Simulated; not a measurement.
Ni: geometry relaxation

System: Ni (P3m1, 13 atoms in the cell).
Method: DFT PBEsol, scalar-relativistic, plane waves, PAW.

The structure was built on a prototype by a generator; it need not be a known phase. The run did not end well. It belongs to a series of runs on one base structure; here: stacking ABCBABCBABACB. Figures and captions count atoms from 1; the log counts them from 0 in places.

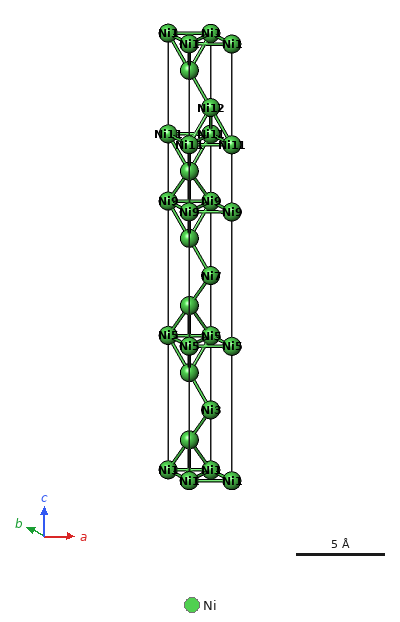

**Figure 1.** The structure as given in the input (ball-and-stick view of the cell of the calculation, seen at an oblique angle; atoms are numbered from 1 in the order of the input).

Input
```yaml
crystal:
  lattice:
    - [2.4446813364, 0.0, 0.0]
    - [-1.2223406682, 2.1171561415, 0.0]
    - [0.0, 0.0, 26.1363485226]
  atoms:
    - { symbol: Ni, position: [0.0, 0.0, 0.0], spin: 0.72 }
    - { symbol: Ni, position: [0.3333333333, 0.6666666667, 0.0769230769], spin: 0.72 }
    - { symbol: Ni, position: [0.6666666667, 0.3333333333, 0.1538461538], spin: 0.72 }
    - { symbol: Ni, position: [0.3333333333, 0.6666666667, 0.2307692308], spin: 0.72 }
    - { symbol: Ni, position: [0.0, 0.0, 0.3076923077], spin: 0.72 }
    - { symbol: Ni, position: [0.3333333333, 0.6666666667, 0.3846153846], spin: 0.72 }
    - { symbol: Ni, position: [0.6666666667, 0.3333333333, 0.4615384615], spin: 0.72 }
    - { symbol: Ni, position: [0.3333333333, 0.6666666667, 0.5384615385], spin: 0.72 }
    - { symbol: Ni, position: [0.0, 0.0, 0.6153846154], spin: 0.72 }
    - { symbol: Ni, position: [0.3333333333, 0.6666666667, 0.6923076923], spin: 0.72 }
    - { symbol: Ni, position: [0.0, 0.0, 0.7692307692], spin: 0.72 }
    - { symbol: Ni, position: [0.6666666667, 0.3333333333, 0.8461538462], spin: 0.72 }
    - { symbol: Ni, position: [0.3333333333, 0.6666666667, 0.9230769231], spin: 0.72 }
basis:
  ecutwfc: 420
kpoints:
  mp_grid: { grid: [18, 18, 2] }
hamiltonian:
  xc: pbesol
scf:
  occupations: { method: gaussian, width: 0.1 }
  lower_state_search: "off"
output:
  forces: true
  stress: true
  eigenvalues: true
  populations: true
magnetization:
  spin_polarized: true
relax:
  adjacent_minimum: "off"
  f_tol: 0.01
  max_steps: 45
  cell: { stress_tol: 0.05 }
```

Machine: 2 threads of AMD EPYC (Zen 3), 189 GiB of memory available, shared host.

Run as:
```bash
dft run input.yaml --threads 2 --pin off --max-ram 5120MiB --backend cpu --events-out ev --progress --plain --runs-dir out
```

What the program printed
```
Engine: dft, x86_64-unknown-linux-gnu
Pseudopotentials: kind: paw
Pseudopotential: Ni, paw, valence charge 18, recommended cutoff 420 eV (normal), Ni.paw
Functional definition: PBEsol
  exchange = pbesol_x
  correlation = pbesol_c
Crystal: 13 atoms, lattice volume = 135.276 Å³
Basis set: ecut = 420 eV, 2553 PW (Γ), exchange–correlation on 36×36×360 points (8 copies of the dense FFT grid, shifted against one another)
Bands: 147, of which v1, the nominal top of the filled ones, is band 117 counted from 1 (116 counted from 0)
Symmetry: 6 space group operations
Space group: P3m1 (ITA 156), of the structure as read, at distance tolerance 5.1e-5 Å
Magnetic group: BNS 156.49 (UNI 1279), of the structure as read, at distance tolerance 5.1e-5 Å
k-points: 74 of 648 (time reversal used)
Non-local potential: Ni, projectors of the file, l = 0: 3, l = 1: 2, l = 2: 3, l = 3: 1
PAW form: soft (Blöchl's): semilocal exchange-correlation on the pseudo side does not see the compensation charge
PAW frozen core: Ni, regenerated for the run's functional, and the local potential with it (the file was generated under x = pbe(κ = 0.804, μ = 0.2195149727645171), c = pbe(β = 0.06672455060314922))
PAW one-centre angular grid: Ni, 590 points (default); XC on 64 Gauss nodes
Initial density: superposition of atomic densities (chi_scale 0.1, normalization cell)
Starting moments: Σ|m| = 9.36 μB on 13 of 13 sites
Initial wavefunctions: pseudopotential atomic-orbital guess
Functional: x = pbesol(κ = 0.804, μ = 0.12345679012345678), c = pbesol(β = 0.046)
iter 1 solved again at ethr=4.56e-5 eV; its pass at ethr=3.10e-3 eV (dr2=1.07e-1 eV) is discarded
SCF iter   1: F=—  HF=-75464.316825 eV  |F-HF|=—  |Δ(HF+E_count)|=         —  Δρ=1.59e-2 (↑8.49e-3 ↓1.59e-2)  dr2=1.09e-1  dr2_m=1.08e-1  M=8.066 μB ∫|m|=8.423 μB  β_m=0.30  ethr=4.56e-5  ⟨swp⟩=2.4  Hψ=111653  notcnv=0
preconditioner: auto → Kerker (q_TF=auto, 2.989 Å⁻¹)  [metal: Δε(μ)=0.000 eV  Ē_g=9.766 eV  σ=0.100 eV  W_gap=0.00  n_scr=42 (ndim 8)  ℏωp=36.4 eV  f_vac=0.000  D(μ)=23.97/eV (n_scr^D=406)]
spin=Collinear: Kerker preconditioning applied to the charge; magnetization (m = ρ↑ − ρ↓) channel mixes plain (no charge-response kernel on spin).
SCF iter   2: F=—  HF=-75464.380083 eV  |F-HF|=—  |Δ(HF+E_count)|=   6.33e-2  Δρ=1.09e-2 (↑1.09e-2 ↓1.03e-2)  dr2=1.07e-1  dr2_m=6.18e-2  M=7.963 μB ∫|m|=8.459 μB  β_m=0.30  ethr=4.56e-5  ⟨swp⟩=2.0  Hψ=33108  notcnv=0  defer=2
SCF iter   3: F=—  HF=-75464.458236 eV  |F-HF|=—  |Δ(HF+E_count)|=   7.82e-2  Δρ=9.55e-3 (↑9.31e-3 ↓9.55e-3)  dr2=2.76e-1  dr2_m=4.65e-2  M=7.939 μB ∫|m|=8.544 μB  β_m=0.30  ethr=4.56e-5  ⟨swp⟩=1.9  Hψ=23674  notcnv=0  defer=2
SCF iter   4: F=—  HF=-75464.506701 eV  |F-HF|=—  |Δ(HF+E_count)|=   4.85e-2  Δρ=8.74e-3 (↑7.97e-3 ↓8.74e-3)  dr2=5.20e-1  dr2_m=3.54e-2  M=7.925 μB ∫|m|=8.617 μB  β_m=0.30  ethr=4.56e-5  ⟨swp⟩=1.6  Hψ=22369  notcnv=0  defer=2
SCF iter   5: F=—  HF=-75464.558920 eV  |F-HF|=—  |Δ(HF+E_count)|=   5.22e-2  Δρ=1.55e-2 (↑6.97e-3 ↓1.55e-2)  dr2=1.77e0  dr2_m=5.02e-2  M=7.900 μB ∫|m|=8.661 μB  β_m=0.30  ethr=4.56e-5  ⟨swp⟩=2.0  Hψ=34553  notcnv=0  defer=227
```

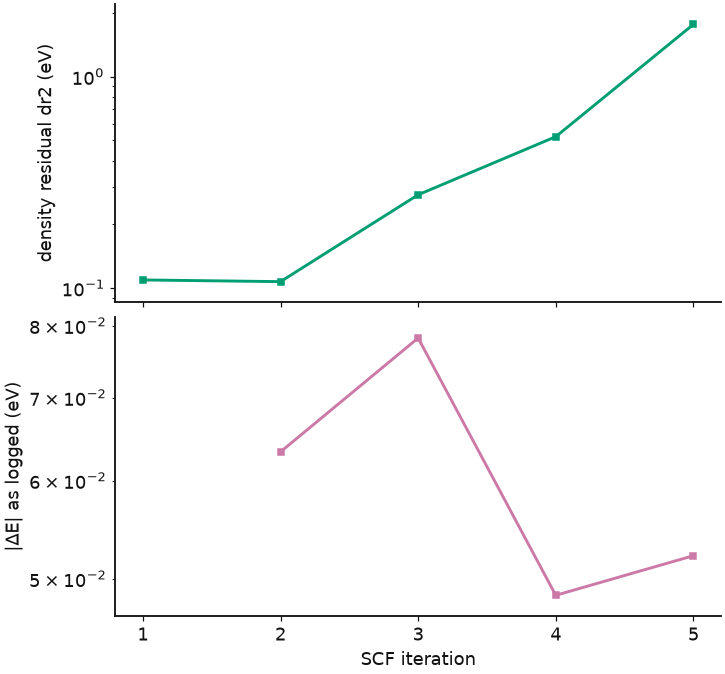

**Figure 2.** Convergence of the self-consistent field: density residual dr2 and size of the energy change against the SCF iteration. The run ended after 5 iterations.

```
Error: SIGTERM received: cancelled by the caller after 5 completed SCF iterations
```

Outcome

- outcome: stopped at the time limit
- space group (tolerance 0.01 Å): P3m1 (156)
- wall time: 2.5 min (CPU time 4.8 min)
- peak memory: 2 GiB

What went wrong

The run was cut off by its time limit, so the output is incomplete.
